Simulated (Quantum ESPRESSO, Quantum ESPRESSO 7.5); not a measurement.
## 1T-SnS2, 2 layers, AA stacking against a metal electrode, stepped through the charge of the slab

Wanted: a table for 1T-SnS2, 2 layers, AA stacking against a metal electrode against the charge of the slab, and what can be fitted to it.

Program: Quantum ESPRESSO 7.5. Level of theory: plane-wave DFT, PBE, GBRV ultrasoft pseudopotentials (geometry by pw.x at PBE-D3(BJ), GBRV ultrasoft). Results are calculated unless marked as measured.

## (1) The starting structure

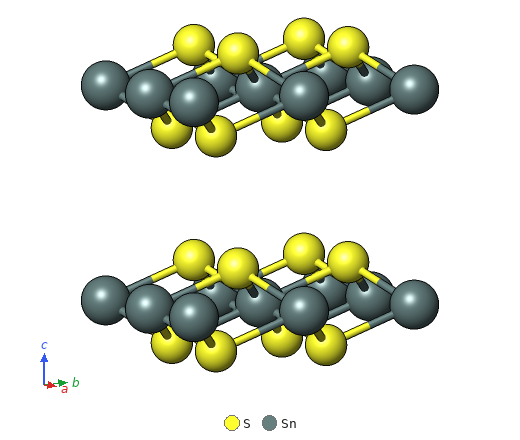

The cell as given, from the side, with the c axis up (sulfur yellow, tin teal). 2×2×1 cells are drawn. Some periodic images of atoms are drawn too.

The cell holds 6 atoms: 4 S and 2 Sn. Its edges and angles: a = 3.700 Å, b = 3.700 Å, c = 22.830 Å, α = 90.0°, β = 90.0°, γ = 120.0°. It derives from SnS2. Vacuum lies along c.

Set-up: The slab is relaxed neutral under PBE-D3(BJ), then held. ESM with bc3: vacuum below and a metal electrode about 6 Å above the top atoms. Fermi-Dirac smearing of 0.004 Ry and a dense mesh. Charges are set per cell from the starting area.

Members 2, 3, 4.5, 6, 7 and 8 took the same steps and show in the table alone.

## (2) Variable-cell relaxation of the reference

What the set-up leaves free in this member is relaxed.

File ref.relax.in:

```
&control
  prefix = 'ref.relax'
  outdir = './out'
  pseudo_dir = './pseudo'
  nstep = 80
  forc_conv_thr = 0.0004
  calculation = 'vc-relax'
  etot_conv_thr = 1e-06
/
&system
  ibrav = 0
  nat = 6
  ntyp = 2
  ecutwfc = 50
  ecutrho = 250
  vdw_corr = 'grimme-d3'
  dftd3_version = 4
  occupations = 'smearing'
  smearing = 'fd'
  degauss = 0.004
/
&electrons
  conv_thr = 1e-09
  mixing_beta = 0.4
  electron_maxstep = 120
  mixing_mode = 'plain'
/
&ions
/
&cell
  cell_dofree = '2Dxy'
  press_conv_thr = 0.3
/
ATOMIC_SPECIES
  S   32.0600  s_pbe_v1.4.uspp.F.UPF
  Sn  118.7100  sn_pbe_v1.4.uspp.F.UPF
CELL_PARAMETERS angstrom
  3.70000000000000 0.00000000000000 0.00000000000000
  -1.85000000000000 3.20429399400242 0.00000000000000
  0.00000000000000 0.00000000000000 22.83033368530590
ATOMIC_POSITIONS crystal
  S   0.666666666700 0.333333333300 0.350410997503
  Sn  0.000000000000 0.000000000000 0.390164399001
  S   0.333333333300 0.666666666700 0.429917800499
  S   0.666666666700 0.333333333300 0.570082199501
  Sn  0.000000000000 0.000000000000 0.609835600999
  S   0.333333333300 0.666666666700 0.649589002497
K_POINTS automatic
  12 12 1 0 0 0
```

The run is started by

```
OMP_NUM_THREADS=1 mpirun -n 4 pw.x -nk 4 -in ref.relax.in > ref.relax.out
```

The log of the run:

```text
Program PWSCF v.7.5 starts
[citation notice left out]

     Parallel version (MPI & OpenMP), running on       4 processor cores
     Number of MPI processes:                 4
     Threads/MPI process:                     1

     MPI processes distributed on     1 nodes
[...]
Current dimensions of program PWSCF are:
     Max number of different atomic species (ntypx) = 10
     Max number of k-points (npk) =  40000
     Max angular momentum in pseudopotentials (lmaxx) =  4
     Message from routine setup:
     using ibrav=0 with symmetry is DISCOURAGED, use correct ibrav instead

     K-points division:     npool     =       4
     Subspace diagonalization in iterative solution of the eigenvalue problem:
     a serial algorithm will be used

     G-vector sticks info
     --------------------
     sticks:   dense  smooth     PW     G-vecs:    dense   smooth      PW
     Sum         847     673    199               122119    87291   13983

     Using Slab Decomposition

     bravais-lattice index     =            0
     lattice parameter (alat)  =       6.9920  a.u.
     unit-cell volume          =    1826.5978 (a.u.)^3
     number of atoms/cell      =            6
     number of atomic types    =            2
     number of electrons       =        52.00
     number of Kohn-Sham states=           31
     kinetic-energy cutoff     =      50.0000  Ry
     charge density cutoff     =     250.0000  Ry
     scf convergence threshold =      1.0E-09
     mixing beta               =       0.4000
     number of iterations used =            8  plain     mixing
     energy convergence thresh.=      1.0E-06
     force convergence thresh. =      4.0E-04
     press convergence thresh. =      3.0E-01
     Exchange-correlation=  SLA  PW   PBX  PBC
                           (   1   4   3   4   0   0   0)
     nstep                     =           80

     celldm(1)=   6.991987  celldm(2)=   0.000000  celldm(3)=   0.000000
     celldm(4)=   0.000000  celldm(5)=   0.000000  celldm(6)=   0.000000

     crystal axes: (cart. coord. in units of alat)
               a(1) = (   1.000000   0.000000   0.000000 )
               a(2) = (  -0.500000   0.866025   0.000000 )
               a(3) = (   0.000000   0.000000   6.170360 )

     reciprocal axes: (cart. coord. in units 2 pi/alat)
               b(1) = (  1.000000  0.577350 -0.000000 )
               b(2) = (  0.000000  1.154701  0.000000 )
               b(3) = (  0.000000 -0.000000  0.162065 )

     PseudoPot. # 1 for S  read from file:
     ./pseudo/s_pbe_v1.4.uspp.F.UPF
     Pseudo is Ultrasoft + core correction, Zval =  6.0
     Generated by new atomic code, or converted to UPF format
     Using radial grid of  907 points,  6 beta functions with:
                l(1) =   0
                l(2) =   0
                l(3) =   1
                l(4) =   1
                l(5) =   2
                l(6) =   2
     Q(r) pseudized with  8 coefficients,  rinner =    1.300   1.300   1.300
                                                       1.300   1.300

     PseudoPot. # 2 for Sn read from file:
     ./pseudo/sn_pbe_v1.4.uspp.F.UPF
     Pseudo is Ultrasoft + core correction, Zval = 14.0
     Generated by new atomic code, or converted to UPF format
     Using radial grid of  891 points,  6 beta functions with:
                l(1) =   0
                l(2) =   0
                l(3) =   1
                l(4) =   1
                l(5) =   2
                l(6) =   2
     Q(r) pseudized with  8 coefficients,  rinner =    1.350   1.350   1.350
                                                       1.350   1.350

     atomic species   valence    mass     pseudopotential
     S                 6.00    32.06000     S ( 1.00)
     Sn               14.00   118.71000     Sn( 1.00)

     12 Sym. Ops., with inversion, found

   Cartesian axes

     site n.     atom                  positions (alat units)
         1        S      tau(   1) = (   0.5000000   0.2886751   2.1621622  )
         2        Sn     tau(   2) = (   0.0000000   0.0000000   2.4074550  )
         3        S      tau(   3) = (  -0.0000000   0.5773503   2.6527478  )
         4        S      tau(   4) = (   0.5000000   0.2886751   3.5176127  )
         5        Sn     tau(   5) = (   0.0000000   0.0000000   3.7629055  )
         6        S      tau(   6) = (  -0.0000000   0.5773503   4.0081983  )

     --------------------------------------------
     DFT-D3 Dispersion Correction (3-body terms):
     --------------------------------------------
       Reference C6 values for interpolation:

         atom   Coordination number   C6
         S          0.000           268.01
         S          0.995           261.99
         S          1.990           251.62
         Sn         0.000          1255.14
         Sn         0.951          1084.09
         Sn         1.950          1010.83
         Sn         2.926           818.29
         Sn         3.912           672.20

       Values used:

         atom   Coordination number  R0_AB[au]  C6      C8
         S          4.253            3.128    251.62  12327.25
         Sn         7.165            3.957    672.20  84369.06
         S          4.295            3.128    251.62  12327.25
         S          4.295            3.128    251.62  12327.25
         Sn         7.165            3.957    672.20  84369.06
         S          4.253            3.128    251.62  12327.25

         Molecular C6 ( Ry / a.u.^6 ) =     13276.96

     number of k points=    19  Fermi-Dirac smearing, width (Ry)=  0.0040
                       cart. coord. in units 2pi/alat
        k(    1) = (   0.0000000   0.0000000   0.0000000), wk =   0.0138889
        k(    2) = (   0.0000000   0.0962250   0.0000000), wk =   0.0833333
        k(    3) = (   0.0000000   0.1924501   0.0000000), wk =   0.0833333
        k(    4) = (   0.0000000   0.2886751   0.0000000), wk =   0.0833333
        k(    5) = (   0.0000000   0.3849002   0.0000000), wk =   0.0833333
        k(    6) = (   0.0000000   0.4811252   0.0000000), wk =   0.0833333
        k(    7) = (   0.0000000  -0.5773503   0.0000000), wk =   0.0416667
        k(    8) = (   0.0833333   0.1443376   0.0000000), wk =   0.0833333
        k(    9) = (   0.0833333   0.2405626   0.0000000), wk =   0.1666667
        k(   10) = (   0.0833333   0.3367877   0.0000000), wk =   0.1666667
[...]
k(   19) = (   0.3333333   0.5773503   0.0000000), wk =   0.0277778

     Dense  grid:   122119 G-vectors     FFT dimensions: (  36,  36, 225)

     Smooth grid:    87291 G-vectors     FFT dimensions: (  32,  32, 200)
[...]
Energy error            =      1.2E-01 Ry
     Gradient error          =      6.6E-02 Ry/Bohr
     Cell gradient error     =      5.7E-01 kbar

     number of scf cycles    =   3
     number of bfgs steps    =   2

     enthalpy           old  =    -414.9411822312 Ry
     enthalpy           new  =    -415.0629079925 Ry

     CASE: enthalpy          _new < enthalpy          _old

     new trust radius        =       0.1912395276 bohr
     new conv_thr            =       0.0000000010 Ry

     new unit-cell volume =   2088.33179 a.u.^3 (   309.45884 Ang^3 )
     density =      1.96211 g/cm^3

CELL_PARAMETERS (angstrom)
   3.956216084   0.000000000   0.000000000
  -1.978108042   3.426183631   0.000000000
   0.000000000   0.000000000  22.830333685

ATOMIC_POSITIONS (crystal)
S                0.6666666667        0.3333333333        0.3344845149
Sn               0.0000000000        0.0000000000        0.3902574495
S                0.3333333333        0.6666666667        0.4458598965
S                0.6666666667        0.3333333333        0.5541401035
Sn               0.0000000000        0.0000000000        0.6097425505
S                0.3333333333        0.6666666667        0.6655154851

[...]
NEW-OLD atomic charge density approx. for the potential
     New effective cutoffs (rho, wfc):  248.33   49.86

     negative rho (up, down):  4.097E-04 0.000E+00

     total cpu time spent up to now is      166.8 secs

     per-process dynamical memory:   129.3 Mb

[...]
!    total energy              =    -415.09630777 Ry
[...]
Total force =     0.061143     Total SCF correction =     0.000088
[...]
number of bfgs steps    =   3
[...]
new trust radius        =       0.1300090592 bohr
[...]
!    total energy              =    -415.10844153 Ry
[...]
Total force =     0.022008     Total SCF correction =     0.000031
[...]
number of bfgs steps    =   4
[...]
new trust radius        =       0.1208454320 bohr
[...]
!    total energy              =    -415.11958647 Ry
[...]
Total force =     0.010898     Total SCF correction =     0.000083
[...]
number of bfgs steps    =   5
[...]
new trust radius        =       0.2047658066 bohr
[...]
!    total energy              =    -415.16254913 Ry
[...]
Total force =     0.016815     Total SCF correction =     0.000038
[...]
number of bfgs steps    =  16
[...]
new trust radius        =       0.1673647350 bohr
[...]
Self-consistent Calculation

     iteration #  1     ecut=    50.00 Ry     beta= 0.40
     Davidson diagonalization with overlap
     c_bands:  1 eigenvalues not converged
     ethr =  1.00E-06,  avg # of iterations = 17.7

     negative rho (up, down):  1.495E-04 0.000E+00

     total cpu time spent up to now is      939.6 secs

     total energy              =    -415.10062398 Ry
     estimated scf accuracy    <       0.12827796 Ry

[...]
iteration # 15     ecut=    50.00 Ry     beta= 0.40
[...]
negative rho (up, down):  2.237E-04 0.000E+00

[...]
End of self-consistent calculation

          k = 0.0000 0.0000 0.0000 ( 10855 PWs)   bands (ev):

   -20.7958 -20.7958 -20.7957 -20.7957 -20.7523 -20.7521 -20.7267 -20.7267
   -20.7267 -20.7267 -13.5316 -13.4275 -11.8301 -11.6347  -5.2692  -4.6994
    -1.3443  -0.5008  -0.5008  -0.4352  -0.4352  -0.3793  -0.1083  -0.1083
    -0.0465  -0.0465   2.2887   2.9268   3.8818   3.9205   5.4182

          k =-0.0000 0.0975 0.0000 ( 10855 PWs)   bands (ev):

   -20.7996 -20.7995 -20.7913 -20.7912 -20.7491 -20.7487 -20.7301 -20.7298
   -20.7269 -20.7267 -13.4543 -13.3506 -11.7711 -11.5790  -5.2588  -4.7378
    -1.3958  -1.0564  -0.9669  -0.7313  -0.6551  -0.4772  -0.3657  -0.2233
    -0.0519   0.0258   2.6600   3.0545   4.2796   4.3269   5.3616

          k =-0.0000 0.1950 0.0000 ( 10867 PWs)   bands (ev):

   -20.8116 -20.8115 -20.7801 -20.7800 -20.7425 -20.7424 -20.7351 -20.7350
   -20.7260 -20.7260 -13.2263 -13.1241 -11.6064 -11.4256  -5.2735  -4.9044
    -2.2691  -1.9930  -1.2904  -1.1588  -1.0759  -1.0707  -0.9452  -0.2057
    -0.0571   0.0544   2.8979   3.0867   4.6827   4.9007   5.6600

          k =-0.0000 0.2926 0.0000 ( 10890 PWs)   bands (ev):

   -20.8301 -20.8298 -20.7682 -20.7680 -20.7498 -20.7496 -20.7240 -20.7239
   -20.7215 -20.7214 -12.8624 -12.7636 -11.3764 -11.2182  -5.4811  -5.3015
    -3.2374  -2.9001  -1.9280  -1.6095  -1.5950  -1.5007  -0.8864  -0.2210
    -0.1440   0.0001   2.4559   2.7702   4.8848   5.1268   6.1797

          k =-0.0000 0.3901 0.0000 ( 10896 PWs)   bands (ev):

   -20.8497 -20.8496 -20.7616 -20.7615 -20.7583 -20.7582 -20.7114 -20.7113
   -20.7102 -20.7100 -12.3983 -12.3069 -11.1572 -11.0380  -6.0135  -5.8889
    -3.8857  -3.6038  -2.3535  -1.9539  -1.8573  -1.8446  -0.7318  -0.3219
    -0.2526  -0.0847   1.9799   2.2461   4.9020   5.0253   6.1387

          k =-0.0000 0.4876 0.0000 ( 10912 PWs)   bands (ev):

   -20.8647 -20.8645 -20.7644 -20.7643 -20.7598 -20.7597 -20.7009 -20.7007
   -20.7000 -20.6998 -11.9183 -11.8412 -11.0548 -10.9889  -6.5454  -6.4444
    -4.3219  -4.0706  -2.4081  -2.1864  -2.0891  -1.8659  -0.6550  -0.4637
    -0.3354  -0.1536   1.6637   1.8492   4.7828   4.8741   5.9806

[...]
the Fermi energy is     0.8467 ev

!    total energy              =    -415.16330912 Ry
     estimated scf accuracy    <          1.6E-10 Ry
     smearing contrib. (-TS)   =      -0.00000002 Ry
     internal energy E=F+TS    =    -415.16330910 Ry

     The total energy is F=E-TS. E is the sum of the following terms:
     one-electron contribution =   -1797.30002517 Ry
     hartree contribution      =     916.65660031 Ry
     xc contribution           =    -119.94105020 Ry
     ewald contribution        =     585.54067838 Ry
     DFT-D3 Dispersion         =      -0.11951242 Ry

     convergence has been achieved in  15 iterations

     negative rho (up, down):  2.237E-04 0.000E+00

     Forces acting on atoms (cartesian axes, Ry/au):

     atom    1 type  1   force =     0.00000000    0.00000000    0.00153347
     atom    2 type  2   force =    -0.00000000   -0.00000000   -0.00393169
     atom    3 type  1   force =     0.00000000   -0.00000000    0.00214021
     atom    4 type  1   force =    -0.00000000    0.00000000   -0.00214021
     atom    5 type  2   force =     0.00000000    0.00000000    0.00393169
     atom    6 type  1   force =     0.00000000    0.00000000   -0.00153347

     Total force =     0.006692     Total SCF correction =     0.000052

     Computing stress (Cartesian axis) and pressure

     negative rho (up, down):  2.237E-04 0.000E+00
          total   stress  (Ry/bohr**3)                   (kbar)     P=       -1.76
  -0.00000303   0.00000000  -0.00000000           -0.45        0.00       -0.00
   0.00000000  -0.00000303  -0.00000000            0.00       -0.45       -0.00
   0.00000000   0.00000000  -0.00002982            0.00        0.00       -4.39

     Energy error            =      7.6E-04 Ry
     Gradient error          =      3.9E-03 Ry/Bohr
     Cell gradient error     =      4.5E-01 kbar

     number of scf cycles    =  18
     number of bfgs steps    =  17

     enthalpy           old  =    -415.1625491285 Ry
     enthalpy           new  =    -415.1633091172 Ry

     CASE: enthalpy          _new < enthalpy          _old

     new trust radius        =       0.0379177415 bohr
     new conv_thr            =            9.8E-11 Ry

     new unit-cell volume =   1775.57103 a.u.^3 (   263.11248 Ang^3 )
     density =      2.30773 g/cm^3

CELL_PARAMETERS (angstrom)
   3.647953379   0.00
```

Run time: 21 min. Hardware: 4 MPI ranks of Arm Neoverse V1, shared host; peak memory 1.1 GiB.

Relaxation path (22 of 23):

```tsv
step	energy less that of the first step (eV)	largest force (eV/Å)	volume (Å³)
1	0.0000	6.1422	270.67
2	-4.0452	3.4344	290.52
3	-5.7014	1.6979	304.47
4	-6.1558	0.7914	309.46
5	-6.3209	0.2873	308.54
6	-6.4725	0.1688	302.75
7	-6.6695	0.6350	289.19
8	-6.8244	0.6779	274.75
9	-6.8767	0.2454	269.08
10	-6.8822	0.2169	270.17
11	-6.8895	0.2118	270.78
13	-6.9210	0.2873	271.24
14	-6.9474	0.3320	270.93
15	-6.9809	0.3601	270.05
16	-7.0204	0.3481	268.36
17	-7.0571	0.2547	265.44
18	-7.0674	0.1011	263.52
19	-7.0680	0.0276	263.11
20	-7.0680	0.0092	263.15
21	-7.0680	0.0032	263.18
22	-7.0681	0.0032	263.17
23	-7.0464	0.0032	263.17
```

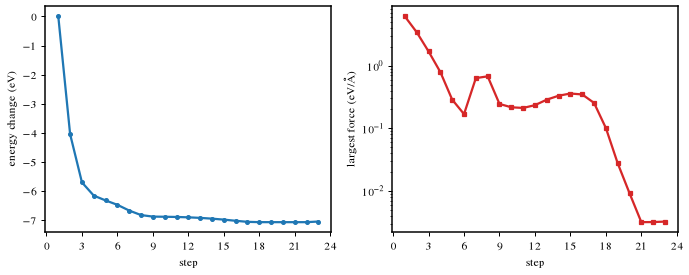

Energy and largest force along the relaxation.

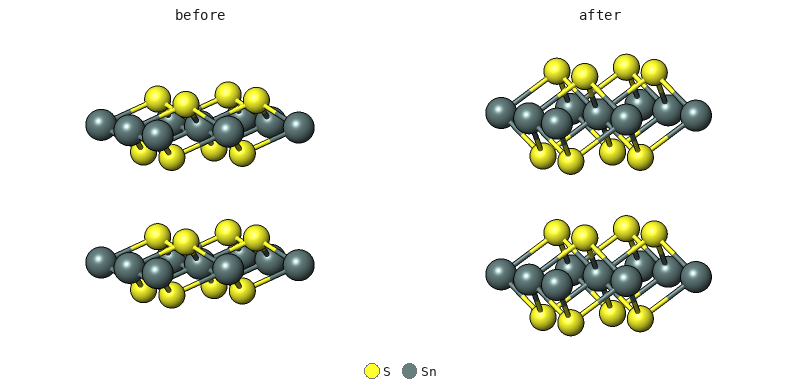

The structure before and after the relaxation, drawn at the same scale.

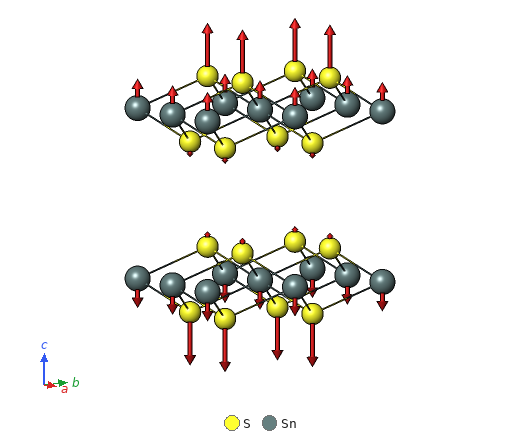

Displacements in the relaxation, exaggerated, measured against the changing cell; the longest in the cell stands for 1.01 Å. 2×2×1 cells are drawn. Some periodic images of atoms are drawn too.

```tsv
cell as run	before	after	change
a (Å)	3.700	3.648	-1.4 %
b (Å)	3.700	3.648	-1.4 %
```

The atoms that moved most (Å, along periodic axes as changes of fractional coordinates times the final cell, across vacuum about the mean position):

```tsv
atom	dx	dy	dz	length
S6	0.000	0.000	1.014	1.014
S1	0.000	0.000	-1.014	1.014
Sn5	0.000	0.000	0.433	0.433
Sn2	0.000	0.000	-0.433	0.433
S4	0.000	0.000	-0.147	0.147
S3	0.000	0.000	0.147	0.147
```

The relaxed structure:

```xyz
6
Lattice="3.6483 0.0000 0.0000 -1.8242 3.1595 0.0000 0.0000 0.0000 22.8303" Properties=species:S:1:pos:R:3
S     1.8242    1.0532    6.9857
Sn    0.0000    0.0000    8.4747
S     0.0000    2.1064    9.9618
S     1.8242    1.0532   12.8685
Sn    0.0000    0.0000   14.3556
S     0.0000    2.1064   15.8447
```

 The last row is no step: it is a fresh SCF in the final cell with a new plane-wave basis, +22 meV from the row before, a sign that the cell is biased by the basis (Pulay stress).

This step gave:

```
free energy  : -5648.5635 eV
Fermi energy : 0.8633 eV
```

[end of part 1 of 3]

[Logs are printed without paths, hosts, clocks, repeated set-up lines and the standing remarks that a program may print on its own settings, such as how far it seeks lower states.]

[Hosts, paths, dates, database ids (printed as entryN), source tags and the programs' standing remarks are cut or masked in the printed files.]

[Maps of the electrostatic potential energy from the unnamed code leave out the sawtooth potential of an applied field or a dipole correction, so their vacuum need not be flat; planar profiles and work functions include it.]
